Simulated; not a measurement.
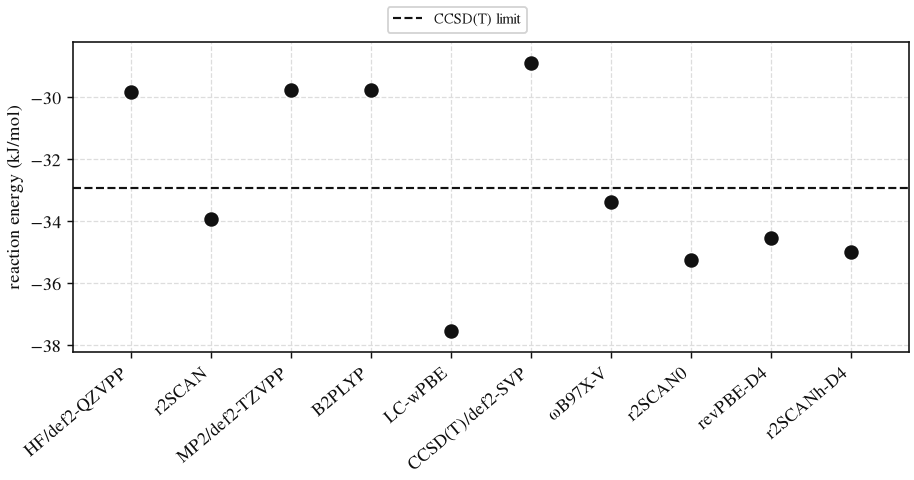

Electronic reaction energy of SiN₃H₇ (N[SiH](N)N) + CH₄Cl₂Ge ([CH3][GeH]([Cl])[Cl]) → SiN₃H₆Cl (N[Si](N)(N)Cl) + CH₅ClGe ([CH3][GeH2][Cl]) (SMILES in brackets) at several levels (functionals in def2-TZVPP unless a basis is named), isolated molecules at PBE0-D4 triple-zeta geometries, minima by their frequencies, no zero-point or thermal terms. The line is frozen-core CCSD(T) at the basis limit (MP2 extrapolated from triple and quadruple zeta, plus CCSD(T) less MP2 in a smaller set). B2PLYP holds a correlation term that converges slowly with the basis, so part of the distance to the limit is basis error. No dispersion term is added to r2SCAN, B2PLYP, LC-wPBE and r2SCAN0. The distance of MP2/def2-TZVPP and CCSD(T)/def2-SVP to the limit includes basis error.

Question: What range do the values span, the line included?

Answer: From −37.5 kJ/mol (LC-wPBE) to −28.9 kJ/mol (CCSD(T)/def2-SVP).

Question: Give the values.

Answer:
| level | kJ/mol | less CCSD(T) limit |
| --- | --- | --- |
| HF/def2-QZVPP | −29.8 | 3.1 |
| r2SCAN | −33.9 | −1.0 |
| MP2/def2-TZVPP | −29.8 | 3.2 |
| B2PLYP | −29.8 | 3.2 |
| LC-wPBE | −37.5 | −4.6 |
| CCSD(T)/def2-SVP | −28.9 | 4.0 |
| ωB97X-V | −33.4 | −0.5 |
| r2SCAN0 | −35.3 | −2.3 |
| revPBE-D4 | −34.5 | −1.6 |
| r2SCANh-D4 | −35.0 | −2.0 |
| CCSD(T) limit | −32.9 | 0.0 |

Caveats: no scalar relativity up to krypton; outer-core shells are correlated without core-valence functions, which makes the correlated values less sure.
